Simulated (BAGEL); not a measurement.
# HF/STO-3G (density fitting with qzvpp-jkfit) run of TiClF3 (SMILES [F][Ti]([F])([F])[Cl])

Aim: the vertical ionisation energy of TiClF3 at HF/STO-3G (density fitting with qzvpp-jkfit), from 2 runs. 

The results are computed with BAGEL 1.2.2.

6 further runs of the same task are left out: 6 that didn't finish.

### Step 1. The structure to begin with

The species is TiClF3 (5 atoms), meant as a singlet with charge 0. As SMILES, `[F][Ti]([F])([F])[Cl]`. The coordinates come from a PBE0-D4/def2-TZVP relaxation.

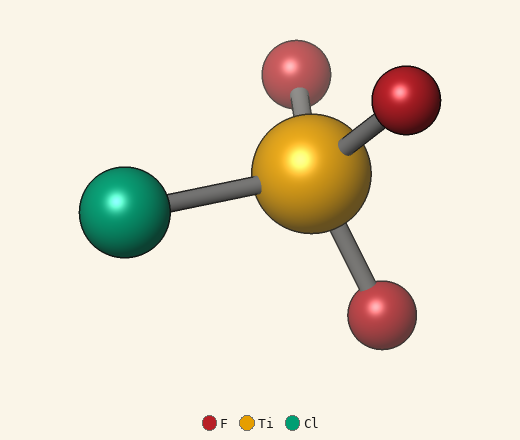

The structure, seen from a chosen angle (fluorine red, titanium amber, chlorine teal).

### Step 2. A single-point energy at HF/STO-3G (density fitting with qzvpp-jkfit)

File input.json:

```json
{ "bagel": [

{
  "title": "molecule",
  "basis": "sto-3g",
  "df_basis": "qzvpp-jkfit",
  "angstrom": "true",
  "geometry": [
    { "atom": "F", "xyz": [   -0.887500,   -0.378900,    1.468700 ] },
    { "atom": "Ti", "xyz": [    0.010100,   -0.096600,    0.009600 ] },
    { "atom": "F", "xyz": [    1.642900,   -0.645200,    0.227200 ] },
    { "atom": "F", "xyz": [   -0.721900,   -0.981300,   -1.292600 ] },
    { "atom": "Cl", "xyz": [    0.006200,    2.028300,   -0.454300 ] }
  ]
},
{
  "title": "hf"
},
{
  "title": "print",
  "file": "orbitals.molden",
  "orbitals": "true"
}

]}
```

Run with:

```console
$ BAGEL_NUM_THREADS=1 BAGEL input.json > input.out
```

What it wrote:

```text
* using 1 threads per process

  ===============================================================
  ===============================================================

  *** Geometry ***

  { "atom" : "F", "xyz" : [     -1.677132,     -0.716017,      2.775441 ] },
  { "atom" : "Ti", "xyz" : [      0.019086,     -0.182548,      0.018141 ] },
  { "atom" : "F", "xyz" : [      3.104631,     -1.219251,      0.429346 ] },
  { "atom" : "F", "xyz" : [     -1.364193,     -1.854388,     -2.442660 ] },
  { "atom" : "Cl", "xyz" : [      0.011716,      3.832932,     -0.858503 ] },

  Number of auxiliary basis functions:      623

  Since a DF basis is specified, we compute 2- and 3-index integrals:
    o Being stored without compression. Storage requirement is 0.009 GB

  Number of basis functions:       42
  Number of electrons      :       66

    * METHOD: MOLECULE                             0.33

  *** RHF ***

  === Nuclear Repulsion ===
   393.1805716367

      * DIIS with orbital gradients will be used.

  === RHF iteration (sto-3g) ===
      0      -1588.69813314          0.02171799           0.07
      1      -1588.84411294          0.01744310           0.07
      2      -1588.94368580          0.00049541           0.07
      3      -1588.94385905          0.00005446           0.07
      4      -1588.94386176          0.00001026           0.07
      5      -1588.94386187          0.00000208           0.07
      6      -1588.94386187          0.00000055           0.07
      7      -1588.94386187          0.00000008           0.07
      8      -1588.94386187          0.00000001           0.07
      9      -1588.94386187          0.00000000           0.07
    * SCF iteration converged.

    * Permanent dipole moment:
           (   -0.001345,     0.758813,    -0.165663) a.u.

    * METHOD: HF                                   0.88

    * METHOD: PRINT                                0.00

  ===============================================================
```

It took 1.4 s on 1 thread of Arm Neoverse V2, shared host; peak memory 0.092 GiB.

### Step 3. The doublet cation at the same level

File job.json:

```json
{ "bagel" : [

{
  "title" : "molecule",
  "basis" : "sto-3g",
  "df_basis" : "qzvpp-jkfit",
  "angstrom" : true,
  "geometry" : [
    { "atom" : "F", "xyz" : [      -0.887500,      -0.378900,       1.468700 ] },
    { "atom" : "Ti", "xyz" : [       0.010100,      -0.096600,       0.009600 ] },
    { "atom" : "F", "xyz" : [       1.642900,      -0.645200,       0.227200 ] },
    { "atom" : "F", "xyz" : [      -0.721900,      -0.981300,      -1.292600 ] },
    { "atom" : "Cl", "xyz" : [       0.006200,       2.028300,      -0.454300 ] }
  ]
},

{
  "title" : "uhf",
  "charge" : 1,
  "nopen" : 1
},

{
  "title" : "print",
  "file" : "orbitals.molden",
  "orbitals" : true
}

]}
```

Run with:

```console
$ BAGEL_NUM_THREADS=1 BAGEL job.json > job.out
```

What it wrote:

```text
* using 1 threads per process

  ===============================================================
  ===============================================================

  *** Geometry ***

  { "atom" : "F", "xyz" : [     -1.677132,     -0.716017,      2.775441 ] },
  { "atom" : "Ti", "xyz" : [      0.019086,     -0.182548,      0.018141 ] },
  { "atom" : "F", "xyz" : [      3.104631,     -1.219251,      0.429346 ] },
  { "atom" : "F", "xyz" : [     -1.364193,     -1.854388,     -2.442660 ] },
  { "atom" : "Cl", "xyz" : [      0.011716,      3.832932,     -0.858503 ] },

  Number of auxiliary basis functions:      623

  Since a DF basis is specified, we compute 2- and 3-index integrals:
    o Being stored without compression. Storage requirement is 0.009 GB

  Number of basis functions:       42
  Number of electrons      :       66

    * METHOD: MOLECULE                             0.33

  *** Open-shell HF ***

  === Nuclear Repulsion ===
   393.1805716367

      * DIIS with orbital gradients will be used.

  === UHF iteration (sto-3g) ===
      0      -1588.30209176          0.04547794           0.14
      1      -1588.42562577          0.04290681           0.14
      2      -1588.52013233          0.02345017           0.14
      3      -1588.57554187          0.00101158           0.14
      4      -1588.57626130          0.00050982           0.14
      5      -1588.57649641          0.00021010           0.14
      6      -1588.57656095          0.00009917           0.14
      7      -1588.57659010          0.00002965           0.14
      8      -1588.57659777          0.00001068           0.14
      9      -1588.57659961          0.00000703           0.14
     10      -1588.57660011          0.00000392           0.14
     11      -1588.57660048          0.00000195           0.14
     12      -1588.57660052          0.00000080           0.14
     13      -1588.57660052          0.00000045           0.14
     14      -1588.57660052          0.00000028           0.14
     15      -1588.57660052          0.00000025           0.15
     16      -1588.57660052          0.00000024           0.15
     17      -1588.57660052          0.00000024           0.14
     18      -1588.57660052          0.00000024           0.14
     19      -1588.57660052          0.00000024           0.14
     20      -1588.57660052          0.00000024           0.14
     21      -1588.57660052          0.00000024           0.14
     22      -1588.57660052          0.00000024           0.14
     23      -1588.57660052          0.00000024           0.14
     24      -1588.57660052          0.00000024           0.14
     25      -1588.57660052          0.00000024           0.14
     26      -1588.57660052          0.00000024           0.14
     27      -1588.57660052          0.00000024           0.14
     28      -1588.57660052          0.00000024           0.14
     29      -1588.57660052          0.00000024           0.14
     30      -1588.57660051          0.00000024           0.14
     31      -1588.57660045          0.00000030           0.14
     32      -1588.57660045          0.00000034           0.14
     33      -1588.57660044          0.00000035           0.14
     34      -1588.57660045          0.00000029           0.14
     35      -1588.57660048          0.00000023           0.14
     36      -1588.57660048          0.00000023           0.14
     37      -1588.57660047          0.00000023           0.14
     38      -1588.57660042          0.00000027           0.14
     39      -1588.57660043          0.00000026           0.14
     40      -1588.57660026          0.00000232           0.14
     41      -1588.57660028          0.00000148           0.14
     42      -1588.57660026          0.00000124           0.14
     43      -1588.57660028          0.00000045           0.14
     44      -1588.57660021          0.00000173           0.14
     45      -1588.57660027          0.00000022           0.14
     46      -1588.57660025          0.00000017           0.14
     47      -1588.57660024          0.00000018           0.14
     48      -1588.57660023          0.00000017           0.14
     49      -1588.57660021          0.00000015           0.14
     50      -1588.57660019          0.00000019           0.14
     51      -1588.57660019          0.00000016           0.14
     52      -1588.57660014          0.00000028           0.14
     53      -1588.57660015          0.00000014           0.14
     54      -1588.57660013          0.00000026           0.14
     55      -1588.57660012          0.00000018           0.14
     56      -1588.57660008          0.00000037           0.14
     57      -1588.57660007          0.00000041           0.14
     58      -1588.57660007          0.00000017           0.14
     59      -1588.57660007          0.00000014           0.14
     60      -1588.57660006          0.00000007           0.14
     61      -1588.57660006          0.00000008           0.14
     62      -1588.57660006          0.00000008           0.14
     63      -1588.57660005          0.00000005           0.14
     64      -1588.57660005          0.00000004           0.14
     65      -1588.57660005          0.00000004           0.14
     66      -1588.57660005          0.00000004           0.14
     67      -1588.57660005          0.00000004           0.14
     68      -1588.57660005          0.00000004           0.14
     69      -1588.57660005          0.00000004           0.14
     70      -1588.57660005          0.00000004           0.14
     71      -1588.57660005          0.00000004           0.14
     72      -1588.57660005          0.00000004           0.15
     73      -1588.57660005          0.00000004           0.15
     74      -1588.57660005          0.00000004           0.14
     75      -1588.57660005          0.00000004           0.14
     76      -1588.57660005          0.00000004           0.14
     77      -1588.57660005          0.00000006           0.14
     78      -1588.57660005          0.00000005           0.14
     79      -1588.57660005          0.00000005           0.14
     80      -1588.57660004          0.00000006           0.14
     81      -1588.57660004          0.00000003           0.14
     82      -1588.57660004          0.00000003           0.14
     83      -1588.57660004          0.00000003           0.14
     84      -1588.57660004          0.00000002           0.14
     85      -1588.57660004          0.00000008           0.14
     86      -1588.57660004          0.00000003           0.14
     87      -1588.57660004          0.00000001           0.14
    * SCF iteration converged.

    * S^2 (UHF) is 0.7525

    * Permanent dipole moment:
           (   -0.012515,    -1.432304,     0.336314) a.u.

    * METHOD: UHF                                 12.66

    * METHOD: PRINT                                0.00

  ===============================================================
```

Wall time 13 s (1 thread of Arm Neoverse V2, shared host); peak memory 0.093 GiB.

### Step 4. Results

At HF/STO-3G (density fitting with qzvpp-jkfit):

| quantity | value |
| --- | --- |
| singlet TiClF3: total energy | -1588.94386 Eh |
| singlet TiClF3: dipole moment | 1.97 D |
| singlet TiClF3: HOMO energy | -10.89 eV |
| singlet TiClF3: LUMO energy | 7.58 eV |
| singlet TiClF3: HOMO–LUMO gap | 18.47 eV |
| doublet cation: total energy | -1588.57660 Eh |
| doublet cation: ⟨S²⟩ | 0.752 |
| vertical ionisation energy (to the doublet cation) | 9.994 eV |

**Reading.** Removing an electron at fixed nuclei costs 9.99 eV (230 kcal/mol). The negative HOMO energy of the first species, 10.89 eV, lies 0.90 eV above that difference. In a minimal basis such a difference can be off by several eV, whatever the method.
